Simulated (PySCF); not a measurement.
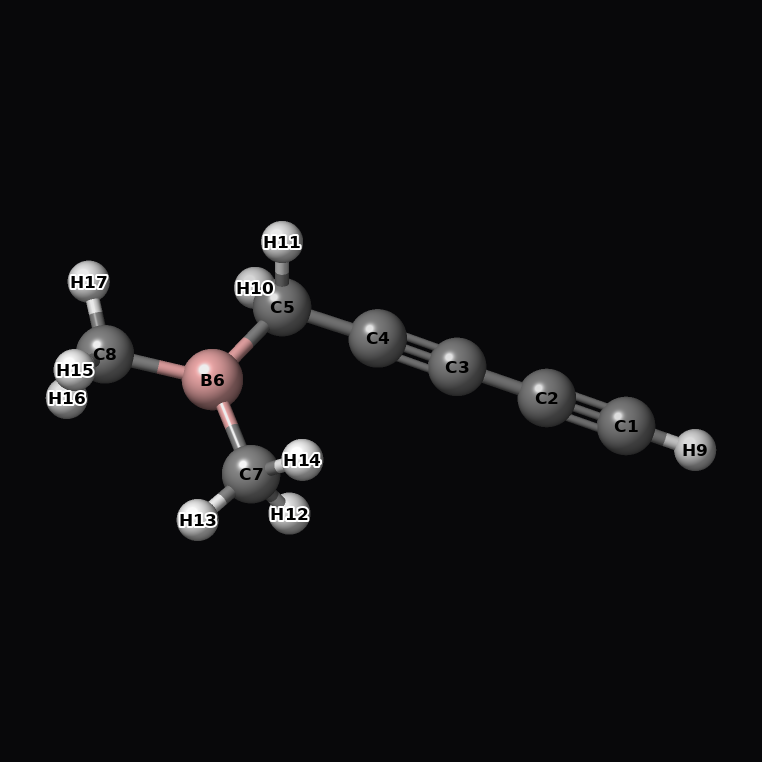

The geometry was computed by an optimisation with GFN2-xTB. No frequency run is at hand to confirm it as a minimum. Electric field gradients from the ground-state density, PBE0/pcSseg-1 (PySCF 2.14.0), non-relativistic apart from any core potentials.

Give the largest field-gradient component, the quadrupole coupling constant and the asymmetry for 11B at B6 (Q = 40.59 mb), 2H at H9 (Q = 2.86 mb), 2H at H10 (Q = 2.86 mb).

| atom | V_zz (a.u.) | e²qQ/h (MHz) | η |
| --- | --- | --- | --- |
| B6 | 0.587 | 5.60 | 0.12 |
| H9 | 0.399 | 0.268 | 0.00 |
| H10 | 0.302 | 0.203 | 0.05 |

The geometry is semi-empirical. Around B such bond lengths and angles can be off by a tenth of an ångström or more and by several degrees, and values that hang on the shape move with them.

Run time: the PBE0/pcSseg-1 NMR shielding run behind this (17 atoms in its input) took 31 s of wall time on one thread of Arm Neoverse V1, with a peak memory of 0.8 GiB. The host was shared with other jobs, which can slow a run.
